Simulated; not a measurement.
# Ca on the Hf(0001) surface

Ca atoms on one face of a Hf(0001) slab of four planes, one for every four atoms of the outermost plane. The atoms were relaxed with PBE. Deeper planes are drawn paler.

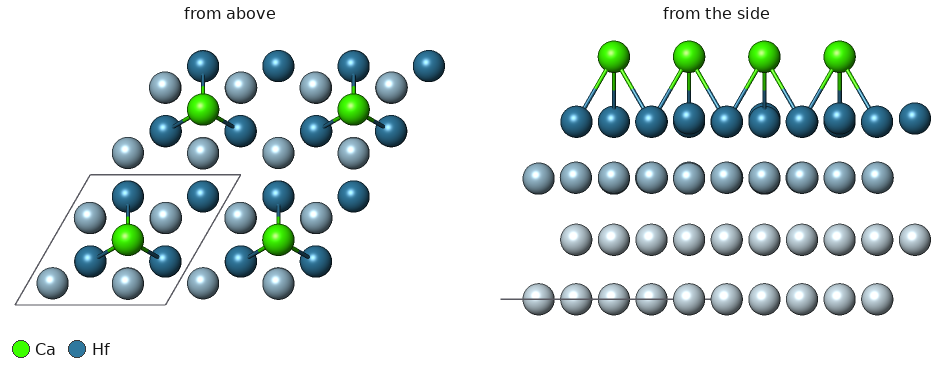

Each Ca sits in a hollow between three atoms, 2.73 Å above the outermost plane of Hf, with Ca–Hf distances of 3.32 Å. No atom of the second plane lies below it, which makes it the fcc hollow. Whether another site would be lower in energy isn't told by this run.

Measured cost: 6.7 min on 4 threads of Arm Neoverse V1, shared host (relaxation of atoms and DOS, PBE, CaHf16, 17 atoms, k-mesh 6×6×1, cutoff 420 eV).
